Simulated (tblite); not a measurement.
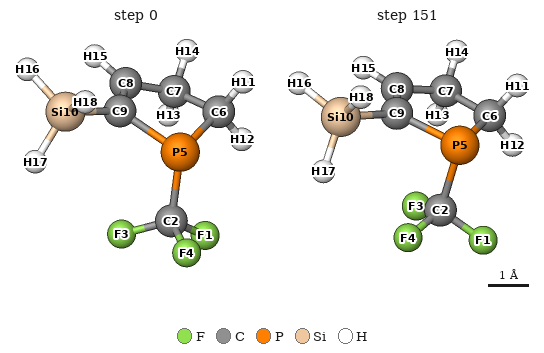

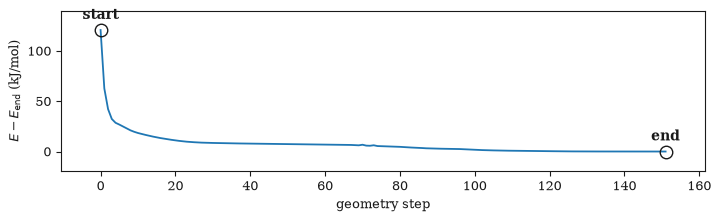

First and last geometry of a relaxation of C5H8F3PSi, with the history of the run. Style: ball-and-stick. Shown from a free direction.

Method: GFN2-xTB geometry optimisation, gas phase in tblite. 

Q: What do the curves and the structures tell?

A: It converged. After 151 geometry steps the energy has fallen by 120.7 kJ/mol. The atom that moves furthest after the best rigid fit is F4 (1.38 Å). By element the largest moves are F 1.38 Å, H 0.57 Å, P 0.35 Å, C 0.29 Å, Si 0.23 Å. Among the contacts that change: C9–Si10 1.816 → 1.887 Å, C2–F4 1.404 → 1.341 Å, C2–P5 1.843 → 1.901 Å, C6–C7 1.488 → 1.536 Å. Bond angles that change, for instance: C2–P5–C9 113.4° → 94.4°, C2–P5–C6 112.8° → 96.4°, P5–C6–C7 99.1° → 108.4°. Among other motions, torsion angles change about C2–P5 by about 55°.

```tsv
step	E − E(0), kJ/mol
0	0.00
1	-58.05
2	-78.58
3	-88.38
4	-92.15
5	-93.91
6	-95.83
7	-97.81
8	-99.68
9	-101.12
10	-102.31
17	-107.95
25	-111.47
32	-112.37
40	-112.85
47	-113.22
55	-113.59
62	-113.90
69	-114.55
77	-115.64
84	-116.87
92	-117.97
99	-118.86
106	-119.68
114	-120.06
121	-120.41
129	-120.64
136	-120.67
144	-120.69
151	-120.71
```

Run time: the GFN2-xTB geometry optimisation behind this (18 atoms in its input) took 1.5 s of wall time on one thread of Arm Neoverse V1, with a peak memory of 0.18 GiB. The host was shared with other jobs.
